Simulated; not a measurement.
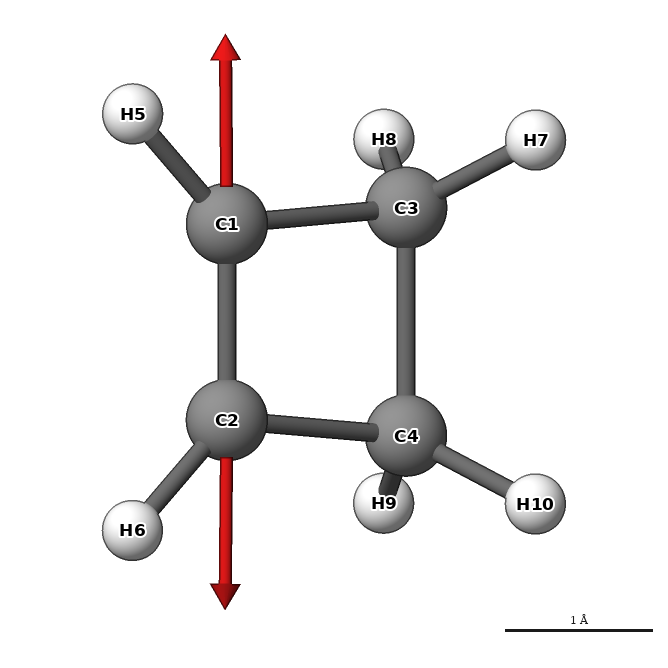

Arrows show the forces on the atoms, 0.1 Å of arrow for 1 eV/Å; forces under a tenth of the largest aren't drawn. The species is neutral and a spin triplet. Level of theory: U-MP2 (4 frozen)/def2-SVP.

### Along which bond is the force strongest?

C1–C2, now 1.342 Å: the forces push its atoms apart, so a first step downhill lengthens it.

List the force components in the frame of the picture (x right, y up, z towards the viewer), in eV/Å.

| atom | Fx | Fy | Fz |
| --- | --- | --- | --- |
| C1 | −0.09 | 10.49 | 0.10 |
| C2 | −0.10 | −10.49 | 0.03 |
| C3 | −0.11 | 0.28 | 0.08 |
| C4 | −0.12 | −0.28 | 0.08 |
| H5 | 0.18 | −0.11 | −0.13 |
| H6 | 0.18 | 0.11 | −0.13 |
| H7 | 0.01 | 0.04 | −0.02 |
| H8 | 0.02 | 0.04 | 0.00 |
| H9 | 0.02 | −0.04 | 0.00 |
| H10 | 0.01 | −0.04 | −0.02 |

The spin state was imposed, and no run here compares it with a lower spin, which may lie lower.
